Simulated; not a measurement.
# Charge states of Pt_B in BN

Pt on a B site (Pt_B) in BN (F4̄3m), in a supercell of 128 atoms. The energies are r²SCAN results of an electronic-structure code. Formation energies are given with chemical potentials of the pure elements. For B that is the B-rich limit. Other conditions shift all charge states alike, by an amount that depends on the compounds of Pt too. Each straight piece belongs to one charge state, whose charge is the slope; dots mark the transition levels.

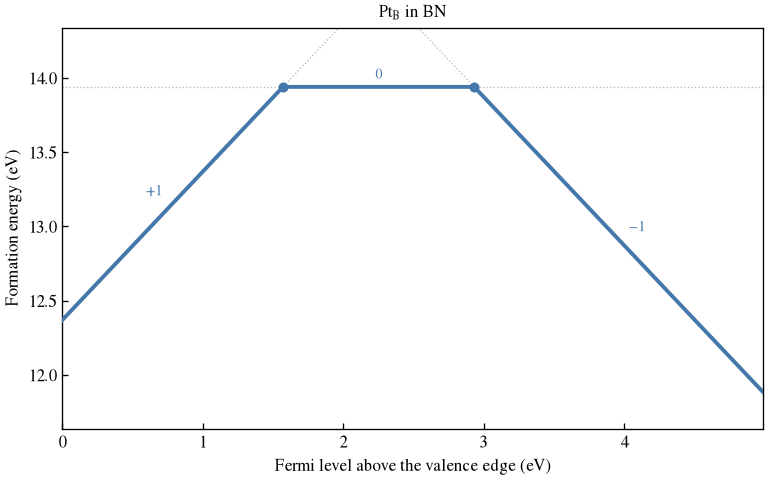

**Which charge state is the lowest with the Fermi level 4.0 eV above the valence edge, and what does the defect cost there?** −1, at 12.87 eV.

**Where is the level ε(+1/0)?** 1.57 eV above the valence edge, which is 3.42 eV below the conduction edge.

**Does it act as a donor or an acceptor when the Fermi level is in the middle of the gap?** Neither: it is neutral there.

Charge states from +1 to −1 were run. The corrections for finite cell size reach 0.74 eV. The gap is 4.99 eV in r²SCAN, as a rule still less than the measured one. The chemical potential of Pt is that of the pure element; where a compound with the host's elements holds it more firmly, the true limit is lower, which raises all these energies alike and leaves the levels alone.

Values given without a source come from calculations.

Measured cost of this study's runs, whether or not they are used above, all on 4 threads of Arm Neoverse V1, shared host:

| run | level | formula | atoms | charge | k-mesh | cutoff | runs | wall time |
| --- | --- | --- | --- | --- | --- | --- | --- | --- |
| relaxation of atoms | r2SCAN | B63PtN64 | 128 | -1 to +1 | 1×1×1 | 500 eV | 2 | 7 to 11 min each |
| relaxation of atoms | r2SCAN, spin-polarised | B63PtN64 | 128 | -1 to +1 | 1×1×1 | 500 eV | 3 | 8 to 14 min each |
| relaxation of atoms | r2SCAN | BN | 128 | 0 | 1×1×1 | 500 eV | 1 | 79 s |
| SCF and bands | r2SCAN | BN | 2 | 0 | 13×13×13 | 500 eV | 2 | 2.4 to 2.9 s each |
| SCF, from a saved state | r2SCAN | B63PtN64 | 128 | -1 to +1 | 2×2×2 | 500 eV | 2 | 2.6 to 3.4 min each |
| SCF, from a saved state | r2SCAN, spin-polarised | B63PtN64 | 128 | 0 | 2×2×2 | 500 eV | 4 | 5.9 to 9.5 min each |
| SCF and fields at the nuclei, from a saved state | r2SCAN, spin-polarised | B63PtN64 | 128 | -1 to +1 | 2×2×2 | 500 eV | 3 | 7.3 to 7.9 min each |
| SCF | r2SCAN | BN | 128 | 0 | 2×2×2 | 500 eV | 1 | 86 s |
| place-levels (post-processing) | r2SCAN | B63PtN64 | 128 | 0 | – | – | 1 | 1.5 s |

Each time is that of one step. Some steps read the files of earlier runs, which need not all be listed here.
